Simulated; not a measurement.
# Ca2Se3: a trial structure relaxed

Aim: relax Ca2Se3 from this start, tetradymite type (R-3m, No. 166), and see where it ends.

Program: an electronic-structure code. Level of theory: DFT PBE, scalar-relativistic, plane waves, PAW. These are calculated values, not measurements.

## 1. The structure to begin with

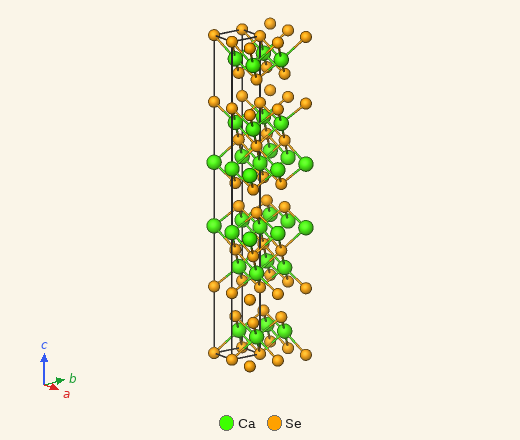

Start, viewed slightly off an axis; calcium green, selenium orange. 2×2×1 cells are drawn. Atoms on the faces are drawn again on the opposite ones. The cell drawn here is the conventional one.

Structure file:

```xyz
5
Lattice="2.0420 1.1789 9.4656 -2.0420 1.1789 9.4656 0.0000 -2.3579 9.4656" Properties=species:S:1:pos:R:3 pbc="T T T"
Ca    0.0000    0.0000   11.3587
Ca    0.0000    0.0000   17.0380
Se    0.0000    0.0000    0.0000
Se    0.0000    0.0000    5.9491
Se    0.0000    0.0000   22.4476
```

## 2. Quick check of gap, pressure and forces

input.yaml

```yaml
crystal:
  lattice:
    - [2.0419711361, 1.1789325851, 9.4655720171]
    - [-2.0419711361, 1.1789325851, 9.4655720171]
    - [0.0, -2.3578651702, 9.4655720171]
  atoms:
    - { symbol: Ca, position: [0.4, 0.4, 0.4] }
    - { symbol: Ca, position: [0.6, 0.6, 0.6] }
    - { symbol: Se, position: [0.0, 0.0, 0.0] }
    - { symbol: Se, position: [0.2095, 0.2095, 0.2095] }
    - { symbol: Se, position: [0.7905, 0.7905, 0.7905] }
basis:
  ecutwfc: 420
kpoints:
  mp_grid: { grid: [6, 6, 6] }
hamiltonian:
  xc: pbe
scf:
  occupations: { method: gaussian, width: 0.1 }
  lower_state_search: "off"
output:
  forces: true
  stress: true
  eigenvalues: true
```

Run with:

```console
$ dft run input.yaml --threads 1 --pin off --max-ram 2560MiB --backend cpu --events-out ev --progress --plain --runs-dir out
```

The program printed, cut to the lines that bear on the results:

```text
[...]
SCF converged after 7 iterations
Free energy (F): -20046.578446 eV
[...]
E sigma→0 (E₀):  -20046.556826 eV
Entropy (-TS):   -0.043240 eV (-8.648 meV/atom)
Fermi energy:    6.097954 eV
[...]
--- Forces (eV/Å), atoms counted from 1 ---
  atom   1  Ca    -0.00000000    -0.00000000    -0.69178643
  atom   2  Ca     0.00000000     0.00000000     0.69178643
  atom   3  Se    -0.00000000     0.00000000     0.00000000
  atom   4  Se     0.00000000     0.00000000    -0.47630944
  atom   5  Se    -0.00000000    -0.00000000     0.47630944
[...]
--- Stress (GPa, compression-positive) ---
        1.919327       0.000000       0.000000
        0.000000       1.919327       0.000000
        0.000000       0.000000      -0.941777
  P = ⅓ Tr σ = 0.9656 GPa (9.656 kbar)
--- Band table (eV; the first three rows and the last of 32) ---
[...]
```

Wall time 7.9 s (1 thread of Arm Neoverse V2, shared host); peak memory 0.44 GiB.

The probe gives pressure 1.0 GPa, largest force 0.69 eV/Å, gap on this mesh none (metal). Stress or forces are large, so a loose relaxation on a coarse mesh comes first.

(Part 1 of 4 ends here.)
